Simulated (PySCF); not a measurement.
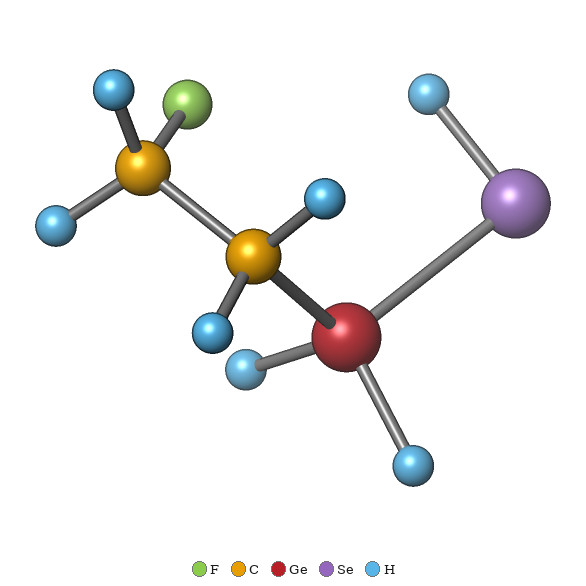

Computed geometry: GFN2-xTB optimisation. No frequency run is at hand to confirm it as a minimum.

What is the molecular formula?

C2H7FGeSe, 12 atoms: 2 carbon, 7 hydrogen, 1 fluorine, 1 germanium and 1 selenium.

Give a SMILES string for it.

FC[CH2][GeH2][SeH]

How many bonds of each kind are drawn?

4 C–H, 2 Ge–H, 1 C–F, 1 C–C, 1 C–Ge, 1 Ge–Se, 1 Se–H.

The parts below concern this one geometry. Atoms keep their numbers from picture to picture.

## Geometry

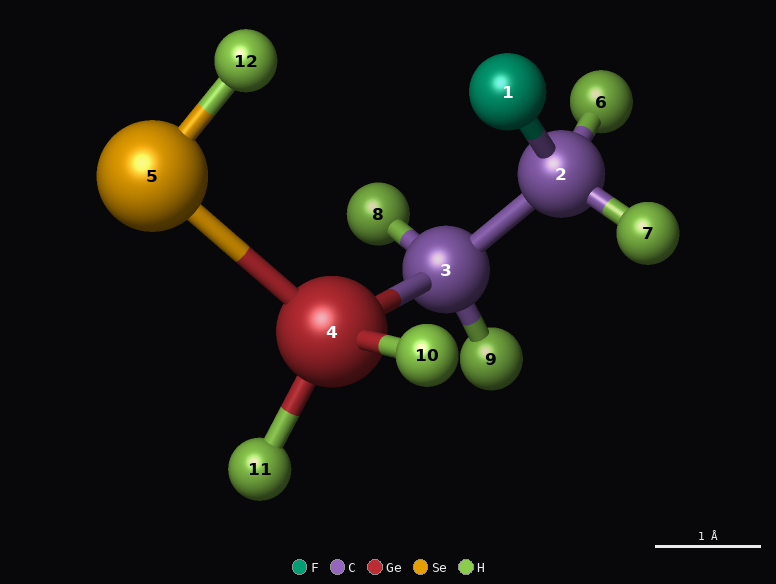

Atoms carry their numbers in the input. No frequency run is at hand to confirm it as a minimum.

Describe the coordination of atom 4.

Ge4 has 4 neighbours (C3 at 2.00, Se5 at 2.32, H10 at 1.51, H11 at 1.51 Å); the arrangement is tetrahedral.

What is the geometry at Se5?

Se5 has 2 neighbours (Ge4 at 2.32, H12 at 1.43 Å); the arrangement is bent.

Describe the coordination of atom 3.

C3 has 4 neighbours (C2 at 1.51, Ge4 at 2.00, H8 at 1.09, H9 at 1.09 Å); the arrangement is tetrahedral.

Describe the coordination of atom 2.

C2 has 4 neighbours (F1 at 1.39, C3 at 1.51, H6 at 1.09, H7 at 1.09 Å); the arrangement is tetrahedral.

What is the dihedral angle C2–C3–Ge4–Se5?

87° in size, that is about perpendicular.

## Charges

The questions are on IAO charges. No frequency run is at hand to confirm it as a minimum. Properties computed with PBE0/pcSseg-1, gas phase (PySCF 2.14.0).

Which atom carries the highest charge (most positive or least negative)?

Ge4 (0.53 e).

And the lowest?

C3 (−0.52 e).

List the IAO charges.

```tsv
atom	value (e)
F1	−0.34
C2	0.04
C3	−0.52
Ge4	0.53
Se5	−0.22
H6	0.15
H7	0.14
H8	0.16
H9	0.16
H10	−0.09
H11	−0.09
H12	0.07
```

## NMR shielding

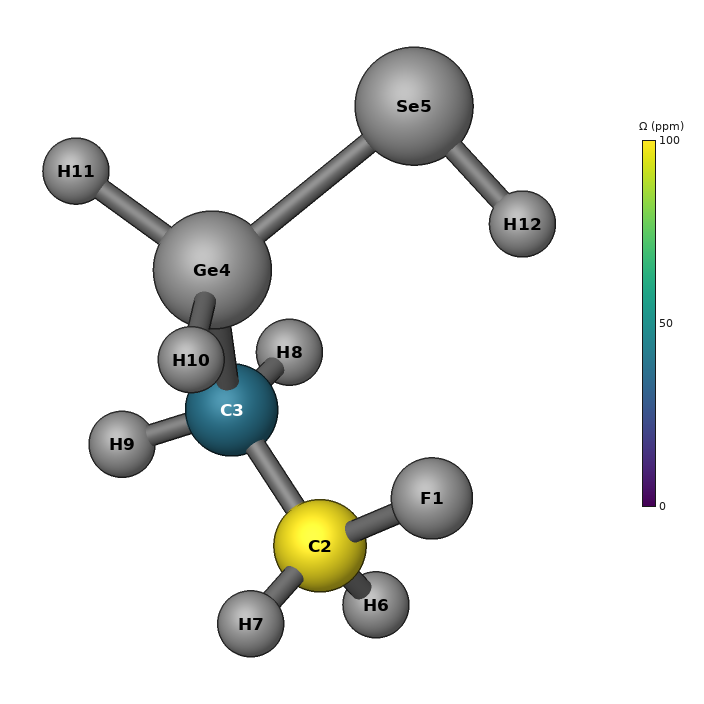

The C atoms are coloured by the span of their shielding tensor. No frequency run is at hand to confirm it as a minimum. Properties computed with GIAO PBE0/pcSseg-1 NMR shielding, non-relativistic, gas phase (PySCF 2.14.0). Principal shieldings σ11 ≤ σ22 ≤ σ33, span Ω = σ33 − σ11, skew κ = 3(σiso − σ22)/Ω.

Which C atom has the most anisotropic shielding?

C2, with a span of 99 ppm.

Give the shielding tensors of the C atoms.

| atom | σ11 | σ22 | σ33 | σiso | Ω | κ |
| --- | --- | --- | --- | --- | --- | --- |
| C2 | 59.5 | 85.0 | 158.7 | 101.1 | 99.2 | 0.49 |
| C3 | 139.5 | 161.2 | 178.1 | 159.6 | 38.5 | −0.13 |

Shieldings and span in ppm.

## Dipole moment

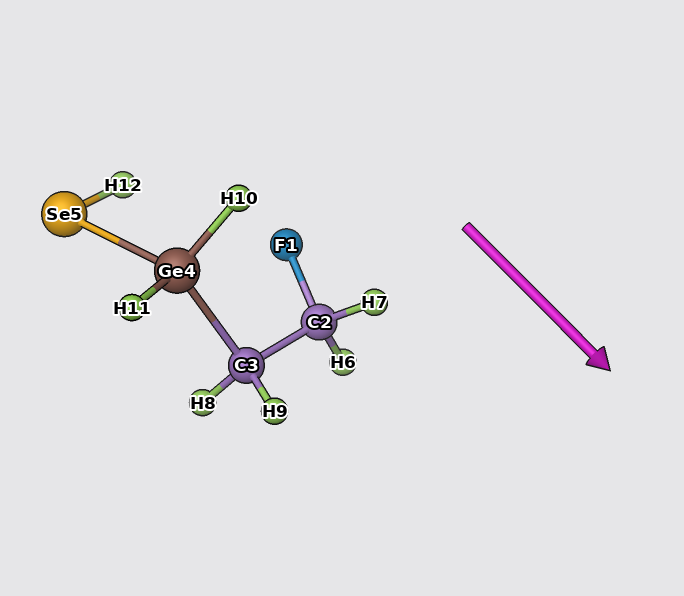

The arrow beside the molecule shows the direction of the dipole moment, from the negative to the positive end (its length means nothing). No frequency run is at hand to confirm it as a minimum. Level of theory: CAM-B3LYP/def2-SVPD, gas phase (PySCF 2.14.0).

How large is the dipole moment?

2.91 D; it points from the side of Se5, H12 to the side of H9 (the outermost atoms at the two ends).

## Excitation

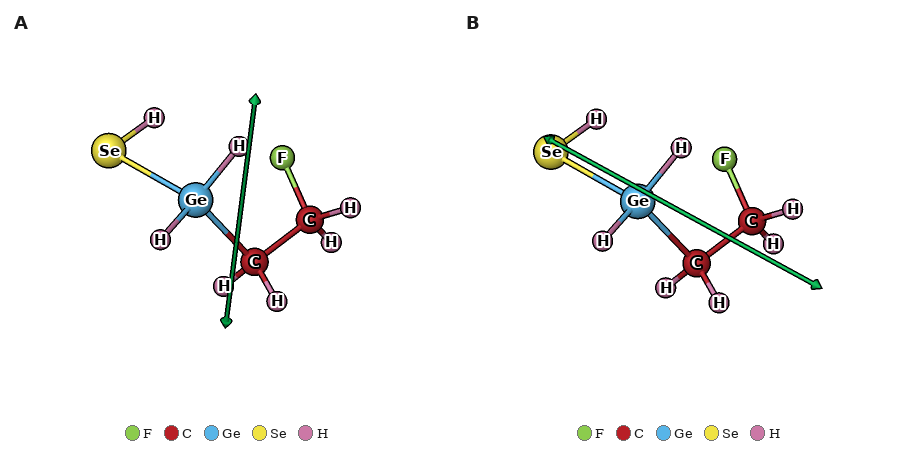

The double arrows show the directions of two transition dipoles from the ground state (lengths mean nothing). No frequency run is at hand to confirm it as a minimum. Method: TDDFT CAM-B3LYP/def2-SVPD, vertical, gas phase, core orbitals frozen in the response (PySCF 2.14.0).

One belongs to singlet state 2 and one to singlet state 6. Which is which?

A: state 2, 5.71 eV (217 nm), oscillator strength 0.032, mainly HOMO → LUMO+1 (weight 0.78).
B: state 6, 7.24 eV (171 nm), oscillator strength 0.037, mainly HOMO → LUMO+4 (weight 0.53).

The geometry is semi-empirical. Around Ge, Se such bond lengths and angles can be off by a tenth of an ångström or more and by several degrees, and values that hang on the shape move with them.

Wall time of the runs with 12 atoms in the input: PBE0/pcSseg-1 NMR shielding, 44 s; TDDFT CAM-B3LYP/def2-SVPD, 68 s. They ran on one thread of Arm Neoverse N1. The times give a sense of scale, and aren't a controlled comparison. The hosts were shared with other jobs.
